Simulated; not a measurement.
# Which site? a vacancy of O in glassy 77P2O5-23MgO (mol %) (76 atoms), part 2 of 3

Aim: make a vacancy of O at several sites of glassy 77P2O5-23MgO (mol %) (76 atoms), relax each, and compare their energies.

Kohn-Sham DFT, revPBE, PAW (set soft_2), plane waves.

The cell: 20 P, 3 Mg and 53 O. The quench rate of 20 K/ps far exceeds what a furnace or splat quench reaches. The network of bonds at the start is that of the classical potential that made the cell. Sampling is at Γ alone, for a cell whose shortest periodic width is 10 Å.

So far. Step 2 (Single point at the start): The r.m.s. force at the start is 1.7 eV/Å. Step 3 (Relaxation): The relaxation converged after 21 steps, 10.9 eV below its start, with a largest force component of 0.028 eV/Å.

### 4. Single point at the relaxed geometry

One more single point at the end of the walk gives the fuller output and checks the residual forces.

Contents of input.yaml:

```yaml
crystal:
  lattice:
    - [10.09236, 0.0, 0.0]
    - [0.0, 10.09236, 0.0]
    - [0.0, 0.0, 10.09236]
  atoms:
    - { symbol: P, position: [0.60505, 0.56046, 0.48726] }
    - { symbol: P, position: [0.9321, 0.7995, 0.05106] }
    - { symbol: P, position: [0.34675, 0.84443, 0.73749] }
    - { symbol: P, position: [0.44982, 0.54861, 0.09827] }
    - { symbol: P, position: [0.05205, 0.03905, 0.39542] }
    - { symbol: P, position: [0.4422, 0.94965, 0.16885] }
    [... 64 atom lines left out ...]
    - { symbol: O, position: [0.91907, 0.691, 0.93743] }
    - { symbol: O, position: [0.33539, 0.74869, 0.34398] }
    - { symbol: O, position: [0.64496, 0.70144, 0.3955] }
    - { symbol: O, position: [0.63829, 0.21157, 0.08507] }
    - { symbol: O, position: [0.20233, 0.09728, 0.43239] }
    - { symbol: O, position: [0.43588, 0.13383, 0.48202] }
kpoints:
  mp_grid: { grid: [1, 1, 1] }
hamiltonian:
  xc: revpbe
scf:
  occupations: { method: fixed }
output:
  forces: true
  stress: true
  populations: intrinsic
  dos:
    method: { smearing: { sigma: 0.15 } }
    de: 0.1
    projected: { site_lists: { Mg: [Mg], O: [O], P: [P] } }
  eigenvalues: true
  write_density: true
  write_potential: true
  volumetric_format: npy
```

Started as:

```console
dft run input.yaml --threads 4 --pin off --max-ram 8192MiB --backend cpu --events-out ev --progress --plain --runs-dir out
```

Numbers of over 12 decimals in the logs are rounded to 6 here.

Log:

```text
[...]
Crystal: 76 atoms, lattice volume = 1027.965 Å³
Basis set: ecut = 420 eV, 20005 PW (Γ), exchange–correlation on 144×144×144 points (8 copies of the dense FFT grid, shifted against one another)
Bands: 300, of which v1, the nominal top of the filled ones, is band 224 counted from 1 (223 counted from 0)
Symmetry: 1 space group operations
[...]
k-points: 1
[...]
SCF iter   1: F=—  HF=-51098.853589 eV  |F-HF|=—  |Δ(HF+E_count)|=         —  Δρ=4.88e-3  dr2=2.85e-1  ethr=1.77e-3  ⟨swp⟩=7.0  Hψ=1218  notcnv=0  defer=74
[...]
SCF iter  10: F=-51098.810252 eV  HF=-51098.810252 eV  |F-HF|=1.57e-9  |Δ(HF+E_count)|=   8.18e-9  Δρ=1.87e-6  dr2=3.09e-8  ethr=2.23e-11  ⟨swp⟩=28.0  Hψ=3500  notcnv=0
SCF 1 converged in 10 iterations: F = -51098.810252 eV  dr2 = 3.09e-8
[...]
WARN: The input density's exchange-correlation potential varies sharply where the density is thin. Do not read a vacuum level from v_tot or v_xc, or from such a field of the output density. On a cell that repeats whose density bears no net charge and no dipole along the vacuum's axis use v_es (v_loc + v_h of the components); [...]
SCF converged after 10 iterations
Free energy (F): -51098.810252 eV
[...]
Internal energy: -51098.810252 eV  (E = F + TS)
E sigma→0 (E₀):  -51098.810252 eV
Fermi energy:    3.309968 eV
[...]
--- Forces (eV/Å), atoms counted from 1 ---
  atom   1  P      0.00771090     0.01292630     0.01533122
  atom   2  P      0.00053673    -0.00309386    -0.00875147
  atom   3  P     -0.01057882    -0.00001491    -0.00677608
  atom   4  P     -0.00867042    -0.01580074    -0.00059601
  atom   5  P     -0.00915353     0.01259012    -0.01057488
  atom   6  P     -0.02451574     0.00965788     0.01681842
  atom   7  P     -0.00336078     0.01446423     0.01870110
  atom   8  P     -0.00638860     0.00667666    -0.00766307
  atom   9  P      0.00071068    -0.02933014    -0.02448530
  atom  10  P     -0.01331588    -0.00030635     0.01102807
  atom  11  P     -0.01759756     0.01907561    -0.01446980
  atom  12  P      0.00743724    -0.00876269     0.00287279
  atom  13  P     -0.01537165    -0.00709788     0.00319983
  atom  14  P      0.00660153    -0.00920523     0.01353432
[...]
atom  75  O     -0.00817532     0.00001625     0.00381738
  atom  76  O      0.00815542    -0.01770197     0.02152414
  max |Σ_I F_I| component: 2.93e-5 eV/Å
--- Stress (GPa, compression-positive) ---
        1.543114       0.898871       1.675067
        0.898869       1.226794       1.833159
        1.675060       1.833161      -0.081089
  P = ⅓ Tr σ = 0.8963 GPa (8.963 kbar)
--- Band table (eV) ---
[...]
--- intrinsic populations: 76 sites ---
  site symbol       q [e]
     0      P      2.8580
     1      P      2.8420
     2      P      2.8799
[...]
75      O      6.8438
  spilling = 0.000000 (of n_electrons = 448.000000)
```

The job ended after 19 s (4 threads of Intel Xeon Platinum 8375C at 2.90GHz (Ice Lake), shared host; peak memory 1.3 GiB; 61 s of CPU time).

The program notes that the exchange-correlation potential is rough where the density is thin.

Numbers from this run:

```yaml
free_energy: -51098.8103 eV
free_energy_per_atom: -672.3528 eV/atom
scf_cycles: 10
pressure: 0.8963 GPa
r_m_s_force_component: 0.00897 eV/Å
longest_force: 0.03821 eV/Å
fermi_energy: 3.31 eV
spacing_of_highest_filled_and_lowest_empty_level: 2.5 eV
```

### 5. Vacancy of O, site O48

The site has 1 bonded neighbour (P) at 1.47 Å on average, by cutoffs that count no bonds between two metal atoms or like ions. The change is made in the relaxed cell and the atoms are relaxed again, with spin allowed.

Contents of input.yaml:

```yaml
crystal:
  lattice:
    - [10.09236, 0.0, 0.0]
    - [0.0, 10.09236, 0.0]
    - [0.0, 0.0, 10.09236]
  atoms:
    [... atom lines 1 to 44 left out ...]
    - { symbol: O, position: [0.32973, 0.86103, 0.10019] }
    - { symbol: O, position: [0.68467, 0.08984, 0.87301] }
    - { symbol: O, position: [0.98976, 0.20332, 0.10981] }
    - { symbol: O, position: [0.09815, 0.82573, 0.03537] }
    - { symbol: O, position: [0.19334, 0.06545, 0.03215] }
    - { symbol: O, position: [0.25993, 0.80455, 0.62936] }
    - { symbol: O, position: [0.06125, 0.37781, 0.52121] }
    [... atom lines 52 to 75 left out ...]
magnetization:
  spin_polarized: true
kpoints:
  mp_grid: { grid: [1, 1, 1] }
hamiltonian:
  xc: revpbe
scf:
  occupations: { method: fermi_dirac, width: 0.025 }
  lower_state_search: "off"
output:
  forces: true
  eigenvalues: true
relax:
  f_tol: 0.05
  max_steps: 90
```

Log:

```text
[...]
Crystal: 75 atoms, lattice volume = 1027.965 Å³
Basis set: ecut = 420 eV, 20005 PW (Γ), exchange–correlation on 144×144×144 points (8 copies of the dense FFT grid, shifted against one another)
Bands: 297, of which v1, the nominal top of the filled ones, is band 221 counted from 1 (220 counted from 0)
Symmetry: 1 space group operations
[...]
k-points: 1
[...]
Starting moments: Σ|m| = 0.6 μB on 1 of 75 sites
[...]
SCF iter   1: F=—  HF=-50573.466620 eV  |F-HF|=—  |Δ(HF+E_count)|=         —  Δρ=6.01e-2 (↑6.00e-2 ↓6.01e-2)  dr2=1.52e2  dr2_m=4.59e-2  M=0.000 μB ∫|m|=0.105 μB  β_m=0.30  ethr=3.10e-3  ⟨swp⟩=7.0  Hψ=2964  notcnv=0  defer=48
[...]
spin=Collinear: Resta preconditioning applied to the charge; magnetization (m = ρ↑ − ρ↓) channel mixes plain (no charge-response kernel on spin).
SCF iter   2: F=—  HF=-50539.179089 eV  |F-HF|=—  |Δ(HF+E_count)|=    3.43e1  Δρ=2.97e-2 (↑2.96e-2 ↓2.97e-2)  dr2=3.88e1  dr2_m=2.31e-2  M=0.000 μB ∫|m|=0.089 μB  β_m=0.30  ethr=3.10e-3  ⟨swp⟩=3.0  Hψ=1096  notcnv=0  defer=142
SCF iter   3: F=—  HF=-50530.458021 eV  |F-HF|=—  |Δ(HF+E_count)|=    8.72e0  Δρ=1.60e-2 (↑1.59e-2 ↓1.60e-2)  dr2=6.59e0  dr2_m=1.15e-2  M=0.000 μB ∫|m|=0.074 μB  β_m=0.30  ethr=3.10e-3  ⟨swp⟩=5.0  Hψ=1598  notcnv=0  defer=144
[...]
SCF iter   7: F=—  HF=-50529.371716 eV  |F-HF|=—  |Δ(HF+E_count)|=   2.62e-2  Δρ=5.11e-4 (↑4.99e-4 ↓5.11e-4)  dr2=4.80e-3  dr2_m=9.84e-4  M=0.000 μB ∫|m|=0.029 μB  β_m=0.30  ethr=9.74e-6  ⟨swp⟩=3.0  Hψ=903  notcnv=0  defer=144
[...]
spin-set hold released at iteration 7 (site moments contracting): the magnetisation degrees of freedom join the quasi-Newton model from the next iteration; the mixer history was flushed
SCF iter   8: F=—  HF=-50529.373980 eV  |F-HF|=—  |Δ(HF+E_count)|=   2.26e-3  Δρ=3.71e-4 (↑3.70e-4 ↓3.71e-4)  dr2=2.69e-3  dr2_m=5.56e-4  M=0.000 μB ∫|m|=0.022 μB  β_m=0.65  ethr=1.09e-6  ⟨swp⟩=2.0  Hψ=704  notcnv=0  defer=144
[...]
SCF iter  12: F=-50529.378130 eV  HF=-50529.378131 eV  |F-HF|=2.41e-7  |Δ(HF+E_count)|=   1.35e-6  Δρ=8.52e-6 (↑8.48e-6 ↓8.52e-6)  dr2=2.27e-6  dr2_m=9.44e-8  M=0.000 μB ∫|m|=0.000 μB  ethr=3.69e-9  ⟨swp⟩=5.0  Hψ=2136  notcnv=0
WARN: the starting moments were not kept: the SCF closed with an absolute magnetisation of 2.6e-4 μB, where they sum to 0.6 μB in size (1 site). That is at most 0.1 of that sum. Measured as dr2_m measures the in/out step, that magnetisation stands 4.3e-9 eV from none, [...]
SCF 1 converged in 12 iterations: F = -50529.378130 eV  dr2 = 2.27e-6
[...]
relax step   1: F+E_penalty+E_count = -50529.37813048 eV  Δ(F+E_penalty+E_count) = +0.000e0 eV  max|allowed force component| = 3.519e0 eV/Å  Δτ_max = 0.0000 Å  (12 SCF iters, dr2 threshold 6.25e-5 eV, accepted)
[... from here on, the SCF cycles and remarks between the steps are left out ...]
relax step   2: F+E_penalty+E_count = -50529.59341882 eV  Δ(F+E_penalty+E_count) = -2.153e-1 eV  max|allowed force component| = 1.983e0 eV/Å  Δτ_max = 0.0976 Å  (5 SCF iters, dr2 threshold 1.00e-4 eV, accepted)
relax step   3: F+E_penalty+E_count = -50529.76642626 eV  Δ(F+E_penalty+E_count) = -1.730e-1 eV  max|allowed force component| = 4.463e-1 eV/Å  Δτ_max = 0.1081 Å  (6 SCF iters, dr2 threshold 1.00e-4 eV, accepted)
relax step   4: F+E_penalty+E_count = -50529.81255599 eV  Δ(F+E_penalty+E_count) = -4.613e-2 eV  max|allowed force component| = 3.240e-1 eV/Å  Δτ_max = 0.2000 Å  (7 SCF iters, dr2 threshold 1.24e-5 eV, accepted)
relax step   5: F+E_penalty+E_count = -50529.84678187 eV  Δ(F+E_penalty+E_count) = -3.423e-2 eV  max|allowed force component| = 1.787e-1 eV/Å  Δτ_max = 0.0627 Å  (7 SCF iters, dr2 threshold 6.56e-6 eV, accepted)
relax step   6: F+E_penalty+E_count = -50529.79682597 eV  Δ(F+E_penalty+E_count) = +4.996e-2 eV  max|allowed force component| = 5.563e-1 eV/Å  Δτ_max = 0.2000 Å  (8 SCF iters, dr2 threshold 9.71e-6 eV, rejected (line search))
relax step   7: F+E_penalty+E_count = -50529.87813612 eV  Δ(F+E_penalty+E_count) = -3.135e-2 eV  max|allowed force component| = 9.232e-2 eV/Å  Δτ_max = 0.0743 Å  (10 SCF iters, accepted)
relax step   8: F+E_penalty+E_count = -50529.87950273 eV  Δ(F+E_penalty+E_count) = -1.367e-3 eV  max|allowed force component| = 1.648e-1 eV/Å  Δτ_max = 0.1000 Å  (9 SCF iters, accepted)
relax step   9: F+E_penalty+E_count = -50529.89392987 eV  Δ(F+E_penalty+E_count) = -1.443e-2 eV  max|allowed force component| = 9.221e-2 eV/Å  Δτ_max = 0.0380 Å  (6 SCF iters, dr2 threshold 7.25e-6 eV, accepted)
relax step  10: F+E_penalty+E_count = -50529.89689343 eV  Δ(F+E_penalty+E_count) = -2.964e-3 eV  max|allowed force component| = 1.030e-1 eV/Å  Δτ_max = 0.0244 Å  (6 SCF iters, dr2 threshold 2.66e-6 eV, accepted)
relax step  11: F+E_penalty+E_count = -50529.90055008 eV  Δ(F+E_penalty+E_count) = -3.657e-3 eV  max|allowed force component| = 5.165e-2 eV/Å  Δτ_max = 0.0206 Å  (6 SCF iters, dr2 threshold 3.32e-6 eV, accepted)
relax step  12: F+E_penalty+E_count = -50529.90448258 eV  Δ(F+E_penalty+E_count) = -3.933e-3 eV  max|allowed force component| = 7.214e-2 eV/Å  Δτ_max = 0.0539 Å  (9 SCF iters, accepted)
relax step  13: F+E_penalty+E_count = -50529.90619737 eV  Δ(F+E_penalty+E_count) = -1.715e-3 eV  max|allowed force component| = 5.783e-2 eV/Å  Δτ_max = 0.0223 Å  (8 SCF iters, accepted)
relax step  14: F+E_penalty+E_count = -50529.90852787 eV  Δ(F+E_penalty+E_count) = -2.330e-3 eV  max|allowed force component| = 5.787e-2 eV/Å  Δτ_max = 0.0289 Å  (9 SCF iters, accepted)
relax step  15: F+E_penalty+E_count = -50529.91015906 eV  Δ(F+E_penalty+E_count) = -1.631e-3 eV  max|allowed force component| = 4.865e-2 eV/Å  Δτ_max = 0.0267 Å  (9 SCF iters, accepted)
SCF converged after 9 iterations
Magnetization: 0.0000 μB (221.0000 up, 221.0000 down)
Absolute magnetization: 0.0000 μB (∫|ρ↑−ρ↓|, with the PAW one-centre terms)
[...]
Per-site moments (μB) at R_I (Å): [(2.54351091859778e-10, 0.605405), (1.2836800923407454e-10, 0.602164), (-1.770122891674736e-10, 0.599758), (-1.689548779618551e-8, 0.626225), (-1.6190629263638268e-10, 0.607378), [...]
Free energy (F): -50529.910159 eV
[...]
Internal energy: -50529.910159 eV  (E = F + TS)
E sigma→0 (E₀):  -50529.910159 eV
Fermi energy:    4.513184 eV
[...]
Σ components = -50529.910159   (vs F -50529.910159, Δ=0.00e0)
--- Forces (eV/Å), atoms counted from 1 ---
  atom   1  P      0.02512831    -0.01539006     0.01511764
  atom   2  P      0.01102342    -0.00173067    -0.00359943
  atom   3  P      0.03794568     0.00217249     0.02856805
  atom   4  P      0.00544182     0.02169969     0.00831437
[...]
atom  75  O     -0.00855673     0.00244702    -0.00666703
  max |Σ_I F_I| component: 6.22e-5 eV/Å
--- Band table (eV) ---
[...]
--- Relaxed structure (15 steps of the walk, 14 accepted, 0 SCFs on fresh bases) ---
  F+E_penalty+E_count = -50529.91015906 eV   max|allowed force component| = 4.865e-2 eV/Å
  atoms:
    - { symbol: P, position: [0.596847, 0.558608, 0.502234] }
    - { symbol: P, position: [0.935322, 0.798863, 0.052466] }
    - { symbol: P, position: [0.346340, 0.849972, 0.735465] }
    - { symbol: P, position: [0.447609, 0.563518, 0.098903] }
[...]
- { symbol: O, position: [0.441776, 0.143801, 0.476592] }
```

Elapsed: 6.5 min, on 4 threads; peak memory 1.9 GiB.

The program notes that starting moments were not kept.

The relaxation converged after 15 steps, 0.532 eV below its start, with a largest force component of 0.049 eV/Å.

The surroundings of the place of the removed atom, after relaxation: 10 atoms, nearest first, with positions taken from that point. Atoms keep their numbers of the cell before the removal, where the removed atom was number 48.

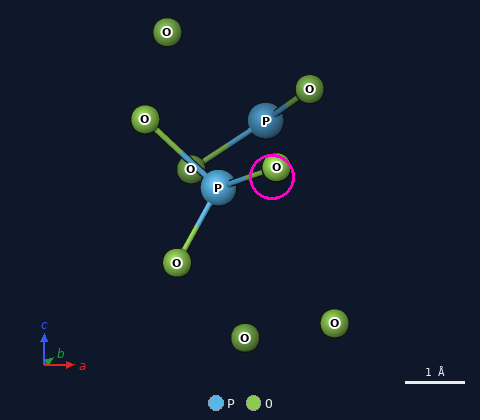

The atoms of the table, within 3.2 Å (arrows a, b, c point along x, y, z); some may hide others. A ring marks the centre wherever it is empty.

| atom | x | y | z | distance (Å) | bonds |
| --- | --- | --- | --- | --- | --- |
| P4 | -0.71 | -1.15 | -0.05 | 1.35 | 3 |
| O28 | 0.32 | 1.69 | 1.31 | 2.16 | 2 |
| O58 | 0.55 | -2.31 | 0.49 | 2.43 | 2 |
| O65 | -1.30 | -1.80 | -1.29 | 2.57 | 2 |
| O45 | -1.79 | 1.83 | -0.16 | 2.57 | 2 |
| O38 | -1.89 | -1.63 | 1.16 | 2.75 | 2 |
| O62 | 1.24 | -0.69 | -2.42 | 2.81 | 1 |
| P6 | -0.65 | 2.66 | 0.60 | 2.81 | 4 |
| O64 | -0.66 | 0.95 | -2.94 | 3.16 | 2 |
| O72 | -1.98 | 0.69 | 2.37 | 3.16 | 1 |

The column of bonds counts only the pairs O-P within 2.11 Å, O-Mg within 2.52 Å; other neighbours, such as metal atoms beside each other in a compound, aren't counted, and periodic images can show an atom twice.

The largest move is 0.50 Å, by O62.

### 6. Vacancy of O, site O61

The site has 2 bonded neighbours (MgP) at 1.82 Å on average. 

input.yaml, the sections that differ from step 5:

```yaml
crystal:
  lattice:
    - [10.09236, 0.0, 0.0]
    - [0.0, 10.09236, 0.0]
    - [0.0, 0.0, 10.09236]
  atoms:
    [... atom lines 1 to 57 left out ...]
    - { symbol: O, position: [0.5651, 0.43725, 0.13953] }
    - { symbol: O, position: [0.46074, 0.21498, 0.89165] }
    - { symbol: O, position: [0.17817, 0.30778, 0.97629] }
    - { symbol: O, position: [0.62777, 0.56845, 0.83821] }
    - { symbol: O, position: [0.27021, 0.40689, 0.6613] }
    - { symbol: O, position: [0.44731, 0.75254, 0.80578] }
    - { symbol: O, position: [0.38259, 0.49847, 0.97634] }
    [... atom lines 65 to 75 left out ...]
# magnetization, kpoints, hamiltonian, scf, output, relax: as in step 5
```

Log:

```text
[...]
Crystal: 75 atoms, lattice volume = 1027.965 Å³
Basis set: ecut = 420 eV, 20005 PW (Γ), exchange–correlation on 144×144×144 points (8 copies of the dense FFT grid, shifted against one another)
Bands: 297, of which v1, the nominal top of the filled ones, is band 221 counted from 1 (220 counted from 0)
Symmetry: 1 space group operations
[...]
k-points: 1
[...]
Starting moments: Σ|m| = 1.2 μB on 2 of 75 sites
[...]
SCF iter   1: F=—  HF=-50571.587489 eV  |F-HF|=—  |Δ(HF+E_count)|=         —  Δρ=6.17e-2 (↑5.95e-2 ↓6.17e-2)  dr2=1.49e2  dr2_m=8.35e-1  M=0.000 μB ∫|m|=0.152 μB  β_m=0.30  ethr=3.10e-3  ⟨swp⟩=7.5  Hψ=2850  notcnv=0  defer=52
[...]
SCF iter  11: F=-50528.617977 eV  HF=-50528.617974 eV  |F-HF|=3.14e-6  |Δ(HF+E_count)|=   8.36e-7  Δρ=1.11e-5 (↑1.11e-5 ↓1.09e-5)  dr2=5.74e-6  dr2_m=1.50e-7  M=0.000 μB ∫|m|=0.001 μB  ethr=1.41e-8  ⟨swp⟩=19.0  Hψ=4634  notcnv=0
[...]
SCF 1 converged in 11 iterations: F = -50528.617977 eV  dr2 = 5.74e-6
[...]
relax step   1: F+E_penalty+E_count = -50528.61797739 eV  Δ(F+E_penalty+E_count) = +0.000e0 eV  max|allowed force component| = 3.007e0 eV/Å  Δτ_max = 0.0000 Å  (11 SCF iters, dr2 threshold 6.25e-5 eV, accepted)
[... from here on, the SCF cycles and remarks between the steps are left out ...]
relax step   2: F+E_penalty+E_count = -50528.83754705 eV  Δ(F+E_penalty+E_count) = -2.196e-1 eV  max|allowed force component| = 1.904e0 eV/Å  Δτ_max = 0.0969 Å  (6 SCF iters, dr2 threshold 1.00e-4 eV, accepted)
relax step   3: F+E_penalty+E_count = -50529.15729977 eV  Δ(F+E_penalty+E_count) = -3.198e-1 eV  max|allowed force component| = 7.607e-1 eV/Å  Δτ_max = 0.1985 Å  (6 SCF iters, dr2 threshold 1.00e-4 eV, accepted)
relax step   4: F+E_penalty+E_count = -50529.41207753 eV  Δ(F+E_penalty+E_count) = -2.548e-1 eV  max|allowed force component| = 1.010e0 eV/Å  Δτ_max = 0.1950 Å  (6 SCF iters, dr2 threshold 9.24e-5 eV, accepted)
relax step   5: F+E_penalty+E_count = -50529.68411515 eV  Δ(F+E_penalty+E_count) = -2.720e-1 eV  max|allowed force component| = 1.018e0 eV/Å  Δτ_max = 0.1950 Å  (6 SCF iters, dr2 threshold 1.00e-4 eV, accepted)
relax step   6: F+E_penalty+E_count = -50529.92722391 eV  Δ(F+E_penalty+E_count) = -2.431e-1 eV  max|allowed force component| = 5.668e-1 eV/Å  Δτ_max = 0.1937 Å  (6 SCF iters, dr2 threshold 1.00e-4 eV, accepted)
relax step   7: F+E_penalty+E_count = -50530.03345140 eV  Δ(F+E_penalty+E_count) = -1.062e-1 eV  max|allowed force component| = 5.847e-1 eV/Å  Δτ_max = 0.1950 Å  (6 SCF iters, dr2 threshold 9.96e-5 eV, accepted)
relax step   8: F+E_penalty+E_count = -50530.07146989 eV  Δ(F+E_penalty+E_count) = -3.802e-2 eV  max|allowed force component| = 4.156e-1 eV/Å  Δτ_max = 0.0855 Å  (6 SCF iters, dr2 threshold 1.00e-4 eV, accepted)
relax step   9: F+E_penalty+E_count = -50529.99091435 eV  Δ(F+E_penalty+E_count) = +8.056e-2 eV  max|allowed force component| = 1.498e0 eV/Å  Δτ_max = 0.2000 Å  (7 SCF iters, dr2 threshold 8.73e-5 eV, rejected (line search))
relax step  10: F+E_penalty+E_count = -50530.11525487 eV  Δ(F+E_penalty+E_count) = -4.378e-2 eV  max|allowed force component| = 9.407e-2 eV/Å  Δτ_max = 0.0877 Å  (10 SCF iters, accepted)
relax step  11: F+E_penalty+E_count = -50530.11917171 eV  Δ(F+E_penalty+E_count) = -3.917e-3 eV  max|allowed force component| = 1.034e-1 eV/Å  Δτ_max = 0.0263 Å  (9 SCF iters, accepted)
relax step  12: F+E_penalty+E_count = -50530.09500536 eV  Δ(F+E_penalty+E_count) = +2.417e-2 eV  max|allowed force component| = 1.932e-1 eV/Å  Δτ_max = 0.1500 Å  (10 SCF iters, rejected (line search))
relax step  13: F+E_penalty+E_count = -50530.12603086 eV  Δ(F+E_penalty+E_count) = -6.859e-3 eV  max|allowed force component| = 2.949e-2 eV/Å  Δτ_max = 0.0550 Å  (9 SCF iters, accepted)
SCF converged after 9 iterations
Magnetization: 0.0000 μB (221.0000 up, 221.0000 down)
Absolute magnetization: 0.0000 μB (∫|ρ↑−ρ↓|, with the PAW one-centre terms)
[...]
Per-site moments (μB) at R_I (Å): [(-8.673168833905387e-10, 0.606159), (5.087904773977984e-10, 0.600523), (-3.985363649469018e-11, 0.600747), (1.6922543169226153e-10, 0.605238), (-9.593221622983643e-9, [...]
Free energy (F): -50530.126031 eV
[...]
Internal energy: -50530.126031 eV  (E = F + TS)
E sigma→0 (E₀):  -50530.126031 eV
Fermi energy:    4.634393 eV
[...]
Σ components = -50530.126031   (vs F -50530.126031, Δ=0.00e0)
--- Forces (eV/Å), atoms counted from 1 ---
  atom   1  P     -0.01235296     0.01442588    -0.01536279
  atom   2  P     -0.00587047     0.01035943    -0.02395012
  atom   3  P      0.01135532     0.01663281     0.00394473
  atom   4  P      0.00387682    -0.00589573     0.00606379
[...]
atom  75  O     -0.01196997     0.00312060     0.00559114
  max |Σ_I F_I| component: 1.67e-4 eV/Å
--- Band table (eV) ---
[...]
--- Relaxed structure (13 steps of the walk, 11 accepted, 0 SCFs on fresh bases) ---
  F+E_penalty+E_count = -50530.12603086 eV   max|allowed force component| = 2.949e-2 eV/Å
  atoms:
    - { symbol: P, position: [0.600458, 0.558189, 0.487700] }
    - { symbol: P, position: [0.929649, 0.802275, 0.050195] }
    - { symbol: P, position: [0.350029, 0.844015, 0.737975] }
    - { symbol: P, position: [0.452788, 0.544254, 0.092968] }
[...]
- { symbol: O, position: [0.435605, 0.134511, 0.479182] }
```

Run time: 5.2 min. Hardware: 4 threads; peak memory 2 GiB.

The relaxation converged after 13 steps, 1.51 eV below its start, with a largest force component of 0.029 eV/Å.

(Part 2 of 3 ends here.)

[Logs are printed without paths, hosts, clocks, repeated set-up lines and the standing remarks that a program may print on its own settings, such as how far it seeks lower states.]

[Hosts, paths, dates, database ids (printed as entryN), source tags and the programs' standing remarks are cut or masked in the printed files.]
